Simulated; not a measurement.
# GeH2F (SMILES [F][GeH2]): methods side by side

GeH2F: 4 atoms, total charge 0, spin state doublet. As SMILES, `[F][GeH2]`. The shape is that of a PBE0-D4/def2-TZVP optimisation.

Each level gives the electronic atomisation energy (eV). The values are calculated. Electronic energies at fixed atoms, without zero-point motion or spin-orbit coupling.

```
           level                    kind  program  value (eV)  less FCI/STO-3G  CPU time (all runs)
      UHF/STO-3G            Hartree–Fock  unnamed        9.48            -1.58               0.35 s
 U-revPBE/STO-3G                     GGA  unnamed       13.99            +2.93                8.1 s
 U-r2SCAN/STO-3G                meta-GGA  unnamed       14.03            +2.97                 28 s
U-r2SCAN0/STO-3G         hybrid meta-GGA  unnamed       13.41            +2.35                 20 s
    UPBE0/STO-3G           global hybrid  unnamed       13.58            +2.52                5.8 s
U-wB97M-V/STO-3G  range-separated hybrid  unnamed       14.16            +3.10                 49 s
   UHSE06/STO-3G  range-separated hybrid  unnamed       13.60            +2.54                8.9 s
  UB2PLYP/STO-3G           double hybrid  unnamed       12.80            +1.74                  4 s
 UCCSD(T)/STO-3G   coupled cluster or CI  unnamed       11.04            -0.02               0.66 s
      FCI/STO-3G      exact in the basis  unnamed       11.06             0.00                4.1 s
```

FCI/STO-3G is exact within its basis and frozen core, so for wave-function methods in that basis the difference is their error; functionals converge differently with the basis, so for them it is only a difference. All-electron rows without a relativistic Hamiltonian named are non-relativistic. The values span 9.48 to 14.16 eV. Spin contamination of the reference (⟨S²⟩ at least 0.1 too high) touches U-revPBE/STO-3G, U-r2SCAN/STO-3G, U-r2SCAN0/STO-3G, UPBE0/STO-3G, U-wB97M-V/STO-3G, UHSE06/STO-3G. All rows use very small basis sets, so none should be taken for the real molecule's value. In the correlated wave-function rows the outer d shell of Ge is correlated, in sets not made for it. Times are those of the runs behind each value, whatever else they computed, on shared processors: orders of magnitude only.

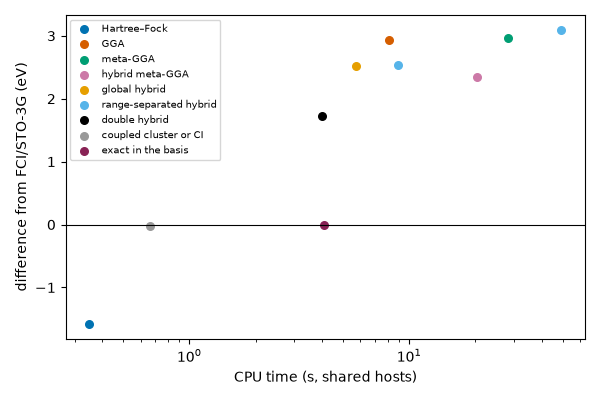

Difference from FCI/STO-3G against processor time, one point a level.

Time and hardware: 38 timed runs behind this took 0.04 to 28 s of wall time each (median 0.44 s), on one thread of Arm Neoverse V1. Launch command of the longest: `dft run run.yaml --threads 1 --pin off --max-ram 2610MiB --events-out events.jsonl --progress --plain --runs-dir runs`. The hosts were shared with other jobs. The program was a development build.
